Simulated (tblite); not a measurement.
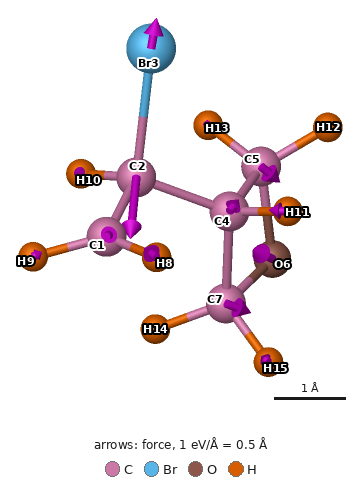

Starting geometry of C$_{5}$H$_{8}$BrO (multiplicity 2) with the computed forces as purple arrows. Style: ball-and-stick. Shown from a free direction.

Method: GFN2-xTB geometry optimisation, gas phase (tblite 0.8.0). 

Is this structure relaxed? If not, where do the atoms go?

Answer. It isn't relaxed: the largest force vector, on C2, is 2.35 eV/Å. The final displacements have little in common with the starting forces (cosine between the two patterns 0.27). The atom that moves furthest after the best rigid fit is H9 (0.91 Å). By element the largest moves are H 0.91 Å, C 0.69 Å, Br 0.63 Å, O 0.28 Å. Among the contacts that change: C2–Br3 1.966 → 3.189 Å, Br3–C4 2.851 → 3.806 Å, C1–C2 1.494 → 1.341 Å, C2–C4 1.509 → 1.475 Å. Bonds break, among them: C2–Br3 (1.97 → 3.19 Å). Among the angles between lasting bonds that change: C1–C2–C4 110.8° → 123.8°, C1–C2–H10 111.1° → 120.1°, C4–C2–H10 113.0° → 116.0°. Over 116 geometry steps the energy falls by 60.4 kJ/mol. Cost: 0.7 s on 1 thread of Arm Neoverse V2, on a shared host.
